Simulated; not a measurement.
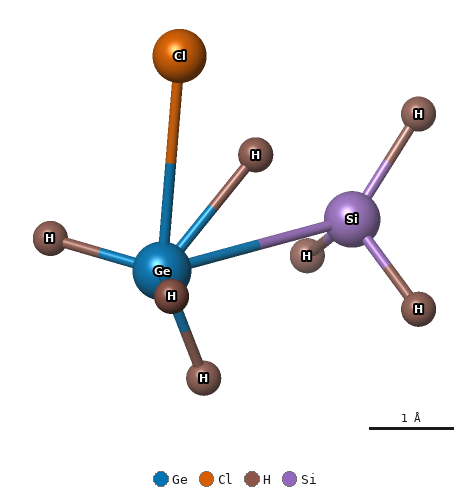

**Figure 1.** The starting structure (ball-and-stick view, seen at a tilt). Sticks mark near contacts. Bond lengths as drawn: Cl–Ge 2.67 Å, Ge–H 1.53 to 1.81 Å, Ge–Si 2.70 Å and H–Si 1.49 Å.

GeSiH7Cl: molecular dynamics (part 1 of 5)

The run: molecular dynamics of GeSiH7Cl. Method and program: RKS PBE0/def2-SVP.

It belongs to a series of runs on one base structure; here: dynamics from the highest image of the converged band.

**Input**
```yaml
crystal:
  periodic: [false, false, false]
  atoms:
    - { symbol: Ge, position_ang: [-0.169344, -0.06031, -0.015583] }
    - { symbol: Cl, position_ang: [0.359425, -0.862223, 2.471441] }
    - { symbol: H, position_ang: [0.838105, 1.056602, 0.239772] }
    - { symbol: H, position_ang: [-1.142957, 0.462352, -1.129097] }
    - { symbol: H, position_ang: [0.27623, -1.453876, -0.448148] }
    - { symbol: Si, position_ang: [-2.637586, 0.210157, 1.054729] }
    - { symbol: H, position_ang: [-3.282824, -0.676073, 0.047373] }
    - { symbol: H, position_ang: [-3.182164, -0.038883, 2.421346] }
    - { symbol: H, position_ang: [-2.746055, 1.648275, 0.684941] }
    - { symbol: H, position_ang: [-1.06203, -0.286023, 1.541327] }
basis:
  gaussian: { orbitals: def2-SVP }
hamiltonian:
  xc: pbe0
md:
  timestep: 0.5
  n_steps: 200
  ensemble: nve
  temperature: 100.0
  initial_velocities: maxwell_boltzmann
  seed: 9433
```

Run as:
```bash
dft run input.yaml --threads 2 --pin off --max-ram 3072MiB --backend cpu --events-out ev --progress --plain --runs-dir out
```

**The program's output**
```
Engine: dft, x86_64-unknown-linux-gnu
Functional definition: PBE0
  parameter a = 0.25
  parameter kappa = 0.804
  parameter beta = 0.06672455060314922
  exchange = (1 - a)*pbe_x(kappa = kappa, mu = beta*pi^2/3) + a*exact_x
  correlation = pbe_c(beta = beta)
1076 factors; integrals over basis functions are off by at most 4.7e-4 eV
mean field evaluation 1: about -77001.2376 eV, gradient 2.1e1 eV
mean field evaluation 2: about -77000.3906 eV, gradient 2.7e1 eV
mean field evaluation 4: about -77002.1023 eV, gradient 1.2e0 eV
mean field evaluation 8: about -77002.1058 eV, gradient 6.1e-3 eV
mean field -77002.10581532 eV, -2829.7751948112 hartree, gradient 1.5e-5 eV, S^2 0.000000; 0 other end points of the search recorded, 0 dependent functions left out
the calculation of the forces begins
reference -77002.10584244 eV, -2829.7751958077 hartree; 35, 35 occupied and 68, 68 virtual orbitals, 1076 factors
md step     0: t =     0.00 fs  T =   100.0 K  F+E_penalty+E_count = -77002.10581532 eV  E_kin = 0.103408 eV  conserved = -77002.00240733 eV  (23 SCF iters)
these checks for a lower state are left out or cut short: starts, cluster_reference, orbital_swaps, neighbouring_geometries, increment
1076 factors; integrals over basis functions are off by at most 4.7e-4 eV
mean field evaluation 16: about -77002.1036 eV, gradient 5.4e-1 eV
mean field -77002.10413899 eV, -2829.7751332070 hartree, gradient 2.5e-5 eV, S^2 0.000000; 0 other end points of the search recorded, 0 dependent functions left out
the calculation of the forces begins
reference -77002.10416610 eV, -2829.7751342033 hartree; 35, 35 occupied and 68, 68 virtual orbitals, 1076 factors
md step     1: t =     0.50 fs  T =    98.4 K  F+E_penalty+E_count = -77002.10413899 eV  E_kin = 0.101746 eV  conserved = -77002.00239295 eV  (23 SCF iters)
[... from here on the SCF iterations and repeated set-up lines of each step are left out, up to the last step ...]
md step     2: t =     1.00 fs  T =    93.8 K  F+E_penalty+E_count = -77002.09934958 eV  E_kin = 0.097002 eV  conserved = -77002.00234722 eV  (22 SCF iters)
md step     3: t =     1.50 fs  T =    86.9 K  F+E_penalty+E_count = -77002.09217555 eV  E_kin = 0.089899 eV  conserved = -77002.00227697 eV  (23 SCF iters)
md step     4: t =     2.00 fs  T =    78.8 K  F+E_penalty+E_count = -77002.08372626 eV  E_kin = 0.081532 eV  conserved = -77002.00219461 eV  (22 SCF iters)
md step     5: t =     2.50 fs  T =    70.8 K  F+E_penalty+E_count = -77002.07529636 eV  E_kin = 0.073180 eV  conserved = -77002.00211616 eV  (22 SCF iters)
md step     6: t =     3.00 fs  T =    63.9 K  F+E_penalty+E_count = -77002.06811580 eV  E_kin = 0.066057 eV  conserved = -77002.00205834 eV  (23 SCF iters)
md step     7: t =     3.50 fs  T =    59.1 K  F+E_penalty+E_count = -77002.06309768 eV  E_kin = 0.061066 eV  conserved = -77002.00203206 eV  (22 SCF iters)
md step     8: t =     4.00 fs  T =    56.7 K  F+E_penalty+E_count = -77002.06065583 eV  E_kin = 0.058613 eV  conserved = -77002.00204239 eV  (23 SCF iters)
md step     9: t =     4.50 fs  T =    56.6 K  F+E_penalty+E_count = -77002.06063193 eV  E_kin = 0.058547 eV  conserved = -77002.00208521 eV  (22 SCF iters)
md step    10: t =     5.00 fs  T =    58.2 K  F+E_penalty+E_count = -77002.06235783 eV  E_kin = 0.060209 eV  conserved = -77002.00214867 eV  (22 SCF iters)
md step    11: t =     5.50 fs  T =    60.5 K  F+E_penalty+E_count = -77002.06483194 eV  E_kin = 0.062613 eV  conserved = -77002.00221865 eV  (22 SCF iters)
md step    12: t =     6.00 fs  T =    62.5 K  F+E_penalty+E_count = -77002.06695093 eV  E_kin = 0.064671 eV  conserved = -77002.00227963 eV  (22 SCF iters)
md step    13: t =     6.50 fs  T =    63.3 K  F+E_penalty+E_count = -77002.06774600 eV  E_kin = 0.065426 eV  conserved = -77002.00232006 eV  (22 SCF iters)
md step    14: t =     7.00 fs  T =    62.1 K  F+E_penalty+E_count = -77002.06656538 eV  E_kin = 0.064232 eV  conserved = -77002.00233377 eV  (22 SCF iters)
md step    15: t =     7.50 fs  T =    58.9 K  F+E_penalty+E_count = -77002.06317727 eV  E_kin = 0.060858 eV  conserved = -77002.00231974 eV  (23 SCF iters)
md step    16: t =     8.00 fs  T =    53.7 K  F+E_penalty+E_count = -77002.05778888 eV  E_kin = 0.055507 eV  conserved = -77002.00228159 eV  (22 SCF iters)
md step    17: t =     8.50 fs  T =    47.2 K  F+E_penalty+E_count = -77002.05099236 eV  E_kin = 0.048766 eV  conserved = -77002.00222612 eV  (22 SCF iters)
md step    18: t =     9.00 fs  T =    40.1 K  F+E_penalty+E_count = -77002.04365819 eV  E_kin = 0.041496 eV  conserved = -77002.00216245 eV  (22 SCF iters)
md step    19: t =     9.50 fs  T =    33.6 K  F+E_penalty+E_count = -77002.03679494 eV  E_kin = 0.034696 eV  conserved = -77002.00209943 eV  (23 SCF iters)
md step    20: t =    10.00 fs  T =    28.4 K  F+E_penalty+E_count = -77002.03140042 eV  E_kin = 0.029354 eV  conserved = -77002.00204603 eV  (24 SCF iters)
md step    21: t =    10.50 fs  T =    25.4 K  F+E_penalty+E_count = -77002.02831796 eV  E_kin = 0.026308 eV  conserved = -77002.00201016 eV  (22 SCF iters)
md step    22: t =    11.00 fs  T =    25.3 K  F+E_penalty+E_count = -77002.02811580 eV  E_kin = 0.026119 eV  conserved = -77002.00199656 eV  (23 SCF iters)
md step    23: t =    11.50 fs  T =    28.0 K  F+E_penalty+E_count = -77002.03100811 eV  E_kin = 0.029001 eV  conserved = -77002.00200708 eV  (23 SCF iters)
md step    24: t =    12.00 fs  T =    33.6 K  F+E_penalty+E_count = -77002.03682588 eV  E_kin = 0.034786 eV  conserved = -77002.00203995 eV  (23 SCF iters)
md step    25: t =    12.50 fs  T =    41.5 K  F+E_penalty+E_count = -77002.04504558 eV  E_kin = 0.042956 eV  conserved = -77002.00208994 eV  (23 SCF iters)
md step    26: t =    13.00 fs  T =    51.0 K  F+E_penalty+E_count = -77002.05487413 eV  E_kin = 0.052726 eV  conserved = -77002.00214863 eV  (23 SCF iters)
md step    27: t =    13.50 fs  T =    61.1 K  F+E_penalty+E_count = -77002.06538257 eV  E_kin = 0.063177 eV  conserved = -77002.00220604 eV  (23 SCF iters)
md step    28: t =    14.00 fs  T =    71.0 K  F+E_penalty+E_count = -77002.07567048 eV  E_kin = 0.073420 eV  conserved = -77002.00225070 eV  (24 SCF iters)
md step    29: t =    14.50 fs  T =    80.0 K  F+E_penalty+E_count = -77002.08504459 eV  E_kin = 0.082772 eV  conserved = -77002.00227241 eV  (23 SCF iters)
md step    30: t =    15.00 fs  T =    87.9 K  F+E_penalty+E_count = -77002.09318237 eV  E_kin = 0.090919 eV  conserved = -77002.00226315 eV  (23 SCF iters)
md step    31: t =    15.50 fs  T =    94.8 K  F+E_penalty+E_count = -77002.10025607 eV  E_kin = 0.098037 eV  conserved = -77002.00221917 eV  (23 SCF iters)
md step    32: t =    16.00 fs  T =   101.4 K  F+E_penalty+E_count = -77002.10698829 eV  E_kin = 0.104846 eV  conserved = -77002.00214269 eV  (23 SCF iters)
md step    33: t =    16.50 fs  T =   108.9 K  F+E_penalty+E_count = -77002.11461561 eV  E_kin = 0.112574 eV  conserved = -77002.00204209 eV  (23 SCF iters)
md step    34: t =    17.00 fs  T =   118.8 K  F+E_penalty+E_count = -77002.12475224 eV  E_kin = 0.122819 eV  conserved = -77002.00193279 eV  (23 SCF iters)
md step    35: t =    17.50 fs  T =   132.8 K  F+E_penalty+E_count = -77002.13915776 eV  E_kin = 0.137325 eV  conserved = -77002.00183299 eV  (23 SCF iters)
md step    36: t =    18.00 fs  T =   152.5 K  F+E_penalty+E_count = -77002.15944959 eV  E_kin = 0.157687 eV  conserved = -77002.00176300 eV  (23 SCF iters)
md step    37: t =    18.50 fs  T =   179.0 K  F+E_penalty+E_count = -77002.18680094 eV  E_kin = 0.185059 eV  conserved = -77002.00174175 eV  (23 SCF iters)
md step    38: t =    19.00 fs  T =   212.6 K  F+E_penalty+E_count = -77002.22166870 eV  E_kin = 0.219886 eV  conserved = -77002.00178296 eV  (23 SCF iters)
md step    39: t =    19.50 fs  T =   253.1 K  F+E_penalty+E_count = -77002.26358047 eV  E_kin = 0.261676 eV  conserved = -77002.00190457 eV  (23 SCF iters)
md step    40: t =    20.00 fs  T =   298.6 K  F+E_penalty+E_count = -77002.31092930 eV  E_kin = 0.308805 eV  conserved = -77002.00212446 eV  (24 SCF iters)
md step    41: t =    20.50 fs  T =   346.5 K  F+E_penalty+E_count = -77002.36075392 eV  E_kin = 0.358287 eV  conserved = -77002.00246678 eV  (24 SCF iters)
md step    42: t =    21.00 fs  T =   392.2 K  F+E_penalty+E_count = -77002.40846989 eV  E_kin = 0.405517 eV  conserved = -77002.00295317 eV  (23 SCF iters)
md step    43: t =    21.50 fs  T =   429.5 K  F+E_penalty+E_count = -77002.44768817 eV  E_kin = 0.444114 eV  conserved = -77002.00357404 eV  (23 SCF iters)
md step    44: t =    22.00 fs  T =   451.0 K  F+E_penalty+E_count = -77002.47055679 eV  E_kin = 0.466327 eV  conserved = -77002.00423026 eV  (24 SCF iters)
md step    45: t =    22.50 fs  T =   449.5 K  F+E_penalty+E_count = -77002.46944360 eV  E_kin = 0.464774 eV  conserved = -77002.00466937 eV  (24 SCF iters)
md step    46: t =    23.00 fs  T =   421.9 K  F+E_penalty+E_count = -77002.44075924 eV  E_kin = 0.436260 eV  conserved = -77002.00449956 eV  (24 SCF iters)
md step    47: t =    23.50 fs  T =   374.3 K  F+E_penalty+E_count = -77002.39045709 eV  E_kin = 0.387042 eV  conserved = -77002.00341491 eV  (23 SCF iters)
md step    48: t =    24.00 fs  T =   325.0 K  F+E_penalty+E_count = -77002.33771971 eV  E_kin = 0.336085 eV  conserved = -77002.00163470 eV  (23 SCF iters)
md step    49: t =    24.50 fs  T =   300.4 K  F+E_penalty+E_count = -77002.31080185 eV  E_kin = 0.310689 eV  conserved = -77002.00011283 eV  (23 SCF iters)
md step    50: t =    25.00 fs  T =   321.9 K  F+E_penalty+E_count = -77002.33280000 eV  E_kin = 0.332858 eV  conserved = -77001.99994244 eV  (23 SCF iters)
md step    51: t =    25.50 fs  T =   391.5 K  F+E_penalty+E_count = -77002.40615805 eV  E_kin = 0.404848 eV  conserved = -77002.00131032 eV  (23 SCF iters)
md step    52: t =    26.00 fs  T =   490.2 K  F+E_penalty+E_count = -77002.51015140 eV  E_kin = 0.506858 eV  conserved = -77002.00329307 eV  (24 SCF iters)
md step    53: t =    26.50 fs  T =   589.2 K  F+E_penalty+E_count = -77002.61403900 eV  E_kin = 0.609263 eV  conserved = -77002.00477617 eV  (25 SCF iters)
md step    54: t =    27.00 fs  T =   665.5 K  F+E_penalty+E_count = -77002.69344598 eV  E_kin = 0.688157 eV  conserved = -77002.00528924 eV  (25 SCF iters)
md step    55: t =    27.50 fs  T =   708.9 K  F+E_penalty+E_count = -77002.73806342 eV  E_kin = 0.733054 eV  conserved = -77002.00500980 eV  (25 SCF iters)
md step    56: t =    28.00 fs  T =   720.9 K  F+E_penalty+E_count = -77002.74985459 eV  E_kin = 0.745516 eV  conserved = -77002.00433892 eV  (25 SCF iters)
md step    57: t =    28.50 fs  T =   709.7 K  F+E_penalty+E_count = -77002.73744347 eV  E_kin = 0.733846 eV  conserved = -77002.00359736 eV  (25 SCF iters)
md step    58: t =    29.00 fs  T =   685.0 K  F+E_penalty+E_count = -77002.71127247 eV  E_kin = 0.708326 eV  conserved = -77002.00294610 eV  (25 SCF iters)
md step    59: t =    29.50 fs  T =   656.2 K  F+E_penalty+E_count = -77002.68095238 eV  E_kin = 0.678523 eV  conserved = -77002.00242915 eV  (24 SCF iters)
md step    60: t =    30.00 fs  T =   630.8 K  F+E_penalty+E_count = -77002.65437286 eV  E_kin = 0.652340 eV  conserved = -77002.00203289 eV  (24 SCF iters)
md step    61: t =    30.50 fs  T =   615.0 K  F+E_penalty+E_count = -77002.63773727 eV  E_kin = 0.636008 eV  conserved = -77002.00172975 eV  (24 SCF iters)
md step    62: t =    31.00 fs  T =   613.5 K  F+E_penalty+E_count = -77002.63587976 eV  E_kin = 0.634379 eV  conserved = -77002.00150045 eV  (25 SCF iters)
md step    63: t =    31.50 fs  T =   629.7 K  F+E_penalty+E_count = -77002.65250183 eV  E_kin = 0.651159 eV  conserved = -77002.00134302 eV  (24 SCF iters)
md step    64: t =    32.00 fs  T =   666.2 K  F+E_penalty+E_count = -77002.69014850 eV  E_kin = 0.688866 eV  conserved = -77002.00128294 eV  (24 SCF iters)
md step    65: t =    32.50 fs  T =   723.8 K  F+E_penalty+E_count = -77002.74981390 eV  E_kin = 0.748440 eV  conserved = -77002.00137368 eV  (24 SCF iters)
md step    66: t =    33.00 fs  T =   801.2 K  F+E_penalty+E_count = -77002.83014833 eV  E_kin = 0.828454 eV  conserved = -77002.00169470 eV  (25 SCF iters)
md step    67: t =    33.50 fs  T =   893.5 K  F+E_penalty+E_count = -77002.92632120 eV  E_kin = 0.923985 eV  conserved = -77002.00233629 eV  (24 SCF iters)
md step    68: t =    34.00 fs  T =   991.7 K  F+E_penalty+E_count = -77003.02880902 eV  E_kin = 1.025453 eV  conserved = -77002.00335637 eV  (24 SCF iters)
md step    69: t =    34.50 fs  T =  1081.3 K  F+E_penalty+E_count = -77003.12280430 eV  E_kin = 1.118114 eV  conserved = -77002.00469023 eV  (22 SCF iters)
md step    70: t =    35.00 fs  T =  1144.6 K  F+E_penalty+E_count = -77003.18960694 eV  E_kin = 1.183591 eV  conserved = -77002.00601636 eV  (22 SCF iters)
md step    71: t =    35.50 fs  T =  1165.5 K  F+E_penalty+E_count = -77003.21187920 eV  E_kin = 1.205214 eV  conserved = -77002.00666505 eV  (23 SCF iters)
md step    72: t =    36.00 fs  T =  1139.1 K  F+E_penalty+E_count = -77003.18371327 eV  E_kin = 1.177901 eV  conserved = -77002.00581179 eV  (23 SCF iters)
md step    73: t =    36.50 fs  T =  1081.9 K  F+E_penalty+E_count = -77003.12196382 eV  E_kin = 1.118729 eV  conserved = -77002.00323452 eV  (22 SCF iters)
md step    74: t =    37.00 fs  T =  1032.3 K  F+E_penalty+E_count = -77003.06773043 eV  E_kin = 1.067528 eV  conserved = -77002.00020234 eV  (21 SCF iters)
md step    75: t =    37.50 fs  T =  1032.5 K  F+E_penalty+E_count = -77003.06664660 eV  E_kin = 1.067641 eV  conserved = -77001.99900513 eV  (21 SCF iters)
md step    76: t =    38.00 fs  T =  1098.2 K  F+E_penalty+E_count = -77003.13630570 eV  E_kin = 1.135609 eV  conserved = -77002.00069628 eV  (22 SCF iters)
md step    77: t =    38.50 fs  T =  1206.8 K  F+E_penalty+E_count = -77003.25172763 eV  E_kin = 1.247880 eV  conserved = -77002.00384788 eV  (22 SCF iters)
md step    78: t =    39.00 fs  T =  1314.2 K  F+E_penalty+E_count = -77003.36519294 eV  E_kin = 1.358961 eV  conserved = -77002.00623203 eV  (21 SCF iters)
md step    79: t =    39.50 fs  T =  1384.2 K  F+E_penalty+E_count = -77003.43827179 eV  E_kin = 1.431401 eV  conserved = -77002.00687106 eV  (23 SCF iters)
md step    80: t =    40.00 fs  T =  1403.6 K  F+E_penalty+E_count = -77003.45755838 eV  E_kin = 1.451411 eV  conserved = -77002.00614734 eV  (23 SCF iters)
md step    81: t =    40.50 fs  T =  1378.9 K  F+E_penalty+E_count = -77003.43071392 eV  E_kin = 1.425854 eV  conserved = -77002.00486031 eV  (23 SCF iters)
md step    82: t =    41.00 fs  T =  1326.4 K  F+E_penalty+E_count = -77003.37524259 eV  E_kin = 1.371651 eV  conserved = -77002.00359195 eV  (21 SCF iters)
md step    83: t =    41.50 fs  T =  1263.9 K  F+E_penalty+E_count = -77003.30957159 eV  E_kin = 1.306973 eV  conserved = -77002.00259898 eV  (22 SCF iters)
md step    84: t =    42.00 fs  T =  1205.7 K  F+E_penalty+E_count = -77003.24870896 eV  E_kin = 1.246785 eV  conserved = -77002.00192347 eV  (23 SCF iters)
md step    85: t =    42.50 fs  T =  1162.1 K  F+E_penalty+E_count = -77003.20317528 eV  E_kin = 1.201657 eV  conserved = -77002.00151787 eV  (23 SCF iters)
md step    86: t =    43.00 fs  T =  1139.3 K  F+E_penalty+E_count = -77003.17945212 eV  E_kin = 1.178135 eV  conserved = -77002.00131754 eV  (22 SCF iters)
md step    87: t =    43.50 fs  T =  1140.7 K  F+E_penalty+E_count = -77003.18081296 eV  E_kin = 1.179540 eV  conserved = -77002.00127316 eV  (22 SCF iters)
md step    88: t =    44.00 fs  T =  1166.9 K  F+E_penalty+E_count = -77003.20799669 eV  E_kin = 1.206630 eV  conserved = -77002.00136654 eV  (23 SCF iters)
md step    89: t =    44.50 fs  T =  1216.4 K  F+E_penalty+E_count = -77003.25948794 eV  E_kin = 1.257878 eV  conserved = -77002.00160982 eV  (23 SCF iters)
md step    90: t =    45.00 fs  T =  1285.5 K  F+E_penalty+E_count = -77003.33134259 eV  E_kin = 1.329292 eV  conserved = -77002.00205063 eV  (21 SCF iters)
md step    91: t =    45.50 fs  T =  1367.2 K  F+E_penalty+E_count = -77003.41655526 eV  E_kin = 1.413796 eV  conserved = -77002.00275954 eV  (21 SCF iters)
md step    92: t =    46.00 fs  T =  1450.9 K  F+E_penalty+E_count = -77003.50416576 eV  E_kin = 1.500372 eV  conserved = -77002.00379408 eV  (22 SCF iters)
md step    93: t =    46.50 fs  T =  1521.7 K  F+E_penalty+E_count = -77003.57868847 eV  E_kin = 1.573571 eV  conserved = -77002.00511738 eV  (22 SCF iters)
md step    94: t =    47.00 fs  T =  1561.5 K  F+E_penalty+E_count = -77003.62115031 eV  E_kin = 1.614698 eV  conserved = -77002.00645275 eV  (21 SCF iters)
md step    95: t =    47.50 fs  T =  1553.7 K  F+E_penalty+E_count = -77003.61380250 eV  E_kin = 1.606656 eV  conserved = -77002.00714671 eV  (21 SCF iters)
md step    96: t =    48.00 fs  T =  1492.9 K  F+E_penalty+E_count = -77003.55011919 eV  E_kin = 1.543828 eV  conserved = -77002.00629087 eV  (21 SCF iters)
md step    97: t =    48.50 fs  T =  1396.4 K  F+E_penalty+E_count = -77003.44748921 eV  E_kin = 1.444017 eV  conserved = -77002.00347193 eV  (21 SCF iters)
md step    98: t =    49.00 fs  T =  1306.8 K  F+E_penalty+E_count = -77003.35124386 eV  E_kin = 1.351345 eV  conserved = -77001.99989888 eV  (22 SCF iters)
md step    99: t =    49.50 fs  T =  1273.7 K  F+E_penalty+E_count = -77003.31530565 eV  E_kin = 1.317102 eV  conserved = -77001.99820364 eV  (21 SCF iters)
md step   100: t =    50.00 fs  T =  1319.7 K  F+E_penalty+E_count = -77003.36454346 eV  E_kin = 1.364633 eV  conserved = -77001.99991084 eV  (22 SCF iters)
md step   101: t =    50.50 fs  T =  1421.7 K  F+E_penalty+E_count = -77003.47376705 eV  E_kin = 1.470186 eV  conserved = -77002.00358061 eV  (22 SCF iters)
md step   102: t =    51.00 fs  T =  1529.0 K  F+E_penalty+E_count = -77003.58762408 eV  E_kin = 1.581077 eV  conserved = -77002.00654685 eV  (22 SCF iters)
md step   103: t =    51.50 fs  T =  1596.8 K  F+E_penalty+E_count = -77003.65869688 eV  E_kin = 1.651190 eV  conserved = -77002.00750727 eV  (23 SCF iters)
md step   104: t =    52.00 fs  T =  1606.6 K  F+E_penalty+E_count = -77003.66816931 eV  E_kin = 1.661348 eV  conserved = -77002.00682176 eV  (24 SCF iters)
md step   105: t =    52.50 fs  T =  1563.9 K  F+E_penalty+E_count = -77003.62261508 eV  E_kin = 1.617214 eV  conserved = -77002.00540124 eV  (24 SCF iters)
md step   106: t =    53.00 fs  T =  1486.7 K  F+E_penalty+E_count = -77003.54129194 eV  E_kin = 1.537362 eV  conserved = -77002.00392998 eV  (23 SCF iters)
md step   107: t =    53.50 fs  T =  1395.4 K  F+E_penalty+E_count = -77003.44566866 eV  E_kin = 1.442947 eV  conserved = -77002.00272175 eV  (23 SCF iters)
md step   108: t =    54.00 fs  T =  1307.7 K  F+E_penalty+E_count = -77003.35412390 eV  E_kin = 1.352278 eV  conserved = -77002.00184628 eV  (23 SCF iters)
md step   109: t =    54.50 fs  T =  1236.9 K  F+E_penalty+E_count = -77003.28036584 eV  E_kin = 1.279092 eV  conserved = -77002.00127424 eV  (22 SCF iters)
md step   110: t =    55.00 fs  T =  1192.0 K  F+E_penalty+E_count = -77003.23354860 eV  E_kin = 1.232592 eV  conserved = -77002.00095676 eV  (23 SCF iters)
md step   111: t =    55.50 fs  T =  1177.8 K  F+E_penalty+E_count = -77003.21880944 eV  E_kin = 1.217944 eV  conserved = -77002.00086553 eV  (22 SCF iters)
md step   112: t =    56.00 fs  T =  1195.9 K  F+E_penalty+E_count = -77003.23761299 eV  E_kin = 1.236610 eV  conserved = -77002.00100322 eV  (24 SCF iters)
```

Timing: the PBE0/def2-SVP dynamics run behind this (10 atoms in its input) took 12 min (wall time) on 2 threads of Intel Xeon Platinum 8259CL (Skylake/Cascade Lake), with a peak memory of 0.26 GiB. The host was shared, and the program was a development build.
